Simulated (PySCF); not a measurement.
**One shape, several levels: singlet CHCl**

Wanted: a comparison of 4 runs (B2PLYP/STO-3G, BCCD(T)/STO-3G, NEVPT2(12,9)/STO-3G, QCISD(T)/STO-3G) of singlet CHCl. The job is set up through a Python script.

The calculation is run with PySCF 2.14.0.

11 further runs of the same task are left out: 1 that didn't finish, 10 set aside as unsound or not needed.

## Step 1: Starting point

CHCl has 3 atoms, charge 0, and is taken as a singlet. SMILES of the parent species: `[CH]Cl`. The coordinates come from a GFN2-xTB relaxation. That shape belongs to the parent species and isn't relaxed for this state.

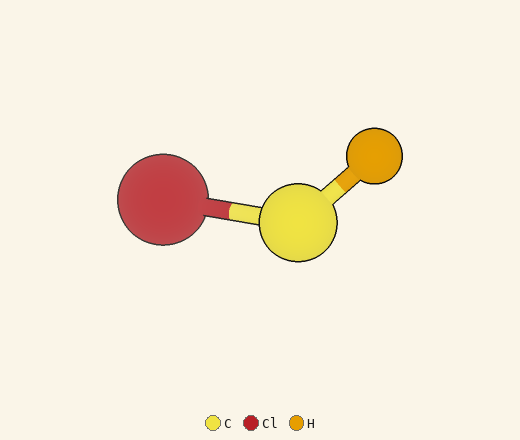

The structure, seen from a chosen angle (carbon yellow, chlorine red, hydrogen amber).

## Step 2: The energy at B2PLYP/STO-3G (run 1)

Contents of start.xyz:

```xyz
3

C     -0.219390    -0.345910    -0.155120
Cl     1.166020    -0.020350     0.636770
H     -0.946630     0.366260    -0.481650
```

Contents of calc.py:

```python
from pyscf import gto, dft, mp

molecule = gto.Mole()
molecule.atom = 'start.xyz'
molecule.max_memory = 1860
molecule.basis = 'sto-3g'
molecule.verbose = 3
molecule.build()

mf = dft.RKS(molecule)
mf.xc = '0.53*HF + 0.47*B88, 0.73*LYP'
mf.conv_tol = 1e-10
mf.grids.level = 5
mf.kernel()
if not mf.converged:
    mf = mf.newton().run(mf.mo_coeff, mf.mo_occ)

pt = mp.MP2(mf, frozen=6).run()
e_tot = mf.e_tot + 0.27 * pt.e_corr
print('PT2 part  %.8f' % (0.27 * pt.e_corr))
print('E(%s) = %.9f' % ('B2PLYP', e_tot))
```

Launch:

```sh
$ OMP_NUM_THREADS=1 python calc.py
```

Log:

```text
converged SCF energy = -492.961558386885
E(RMP2) = -493.026144522111  E_corr = -0.0645861352260996
E(SCS-RMP2) = -493.031451564973  E_corr = -0.0698931780880158
PT2 part  -0.01743826
E(B2PLYP) = -492.978996643
```

It took 1.3 s on 1 thread of Arm Neoverse V2, shared host; peak memory 0.17 GiB.

## Step 3: The energy at BCCD(T)/STO-3G (run 2)

Contents of job.py:

```python
from pyscf import gto, cc
from pyscf.cc.bccd import bccd_kernel_

molecule = gto.Mole()
molecule.atom = '''
C       -0.219390      -0.345910      -0.155120
Cl       1.166020      -0.020350       0.636770
H       -0.946630       0.366260      -0.481650
'''
molecule.max_memory = 1860
molecule.basis = 'sto-3g'
molecule.verbose = 3
molecule.build()

mf = molecule.RHF()
mf.conv_tol = 1e-10
mf.kernel()
if not mf.converged:
    mf = mf.newton().run(mf.mo_coeff, mf.mo_occ)

mycc = cc.CCSD(mf, frozen=6).run()
mycc = bccd_kernel_(mycc, diis=True)
e_t = mycc.ccsd_t()
energy = mycc.e_tot + e_t
print('Final energy', energy)
```

Launch:

```sh
$ OMP_NUM_THREADS=1 python job.py
```

Log:

```text
converged SCF energy = -492.364666712196
E(CCSD) = -492.4312666549152  E_corr = -0.06659994271910688
BCCD loop starts.

[... 25 lines left out ...]
CCSD converged
[... 24 lines left out ...]
CCSD converged
[... 24 lines left out ...]
CCSD converged
[... 3 lines left out ...]
******** <class 'pyscf.cc.ccsd.CCSD'> ********
CC2 = 0
CCSD nocc = 6, nmo = 9
frozen orbitals 6
max_cycle = 50
direct = 0
conv_tol = 1e-07
conv_tol_normt = 1e-05
diis_space = 6
diis_start_cycle = 0
diis_start_energy_diff = 1e+09
Init E_corr(CCSD) = -0.0688125089411005
cycle = 1  E_corr(CCSD) = -0.0688123501866601  dE = 1.5875444e-07  norm(t1,t2) = 1.28251e-05
cycle = 2  E_corr(CCSD) = -0.0688125183382285  dE = -1.68151568e-07  norm(t1,t2) = 2.60456e-06
cycle = 3  E_corr(CCSD) = -0.0688124957653122  dE = 2.25729163e-08  norm(t1,t2) = 8.5182e-07
CCSD converged
E(CCSD) = -492.430841828635  E_corr = -0.06881249576531219
BCC iter:    3  E:    -492.430841828635  dE:   -7.825e-08  |t1|:    1.213e-06
CCSD(T) correction = -0.00235455885589443
Final energy -492.43319638749074
```

It took 0.84 s on 1 thread of Arm Neoverse V2, shared host; peak memory 0.12 GiB.

Run 3 isn't shown in full; the table further down has it.

## Step 4: The energy at QCISD(T)/STO-3G (run 4)

Contents of job.py:

```python
from pyscf import gto, cc

system = gto.M(
    atom='C -0.219390 -0.345910 -0.155120; Cl 1.166020 -0.020350 0.636770; H -0.946630 0.366260 -0.481650',
    spin=0,
    max_memory=1860,
    basis='sto-3g',
    charge=0,
    verbose=3,
)

myscf = system.RHF()
myscf.conv_tol = 1e-10
myscf.kernel()
if not myscf.converged:
    myscf = myscf.newton().run(myscf.mo_coeff, myscf.mo_occ)

mycc = cc.QCISD(myscf, frozen=6)
mycc.kernel()
e_t = mycc.qcisd_t()
e_final = mycc.e_tot + e_t
print('Final energy', e_final)
```

Launch:

```sh
$ OMP_NUM_THREADS=1 python job.py
```

Log:

```text
converged SCF energy = -492.364666712196
E(QCISD) = -492.4317810036723  E_corr = -0.06711429147616862
QCISD(T) correction = -0.0016628953100462
Final energy -492.4334438989823
```

Wall time 0.62 s (1 thread of Arm Neoverse V2, shared host); peak memory 0.12 GiB.

## Step 5: The series

```tsv
run	level	integration grid	frozen core orbitals	energy (Eh)	dipole moment (D) of the reference	HOMO energy (eV)	LUMO energy (eV)	wall time
1	B2PLYP/STO-3G	5	6	-492.978997	1.69	-4.84	1.93	1.3 s
2	BCCD(T)/STO-3G	–	6	-492.433196	–	–	–	0.84 s
3	NEVPT2(12,9)/STO-3G	–	–	-492.434179	1.75	-7.55	5.46	4.5 s
4	QCISD(T)/STO-3G	–	6	-492.433444	1.75	-7.55	5.46	0.62 s
```

## Step 6: Results

| quantity | value |
| --- | --- |
| run 4: total energy | -492.43344 Eh |
| run 4: dipole moment (Hartree–Fock density) | 1.75 D |
| run 4: HOMO energy (Hartree–Fock orbitals) | -7.55 eV |
| run 4: LUMO energy (Hartree–Fock orbitals) | 5.46 eV |
| run 4: HOMO–LUMO gap (Hartree–Fock orbitals) | 13.00 eV |
| run 4: correlation energy (6 core orbitals frozen) | -68.8 mEh |
| run 4: (T) correction | -1.66 mEh |
| run 4: T1 diagnostic | 0.017 |

What this shows: In runs 1, 2, 3, 4 the basis is minimal, so the values are rough. All runs together took 7.2 s, the longest 4.5 s.
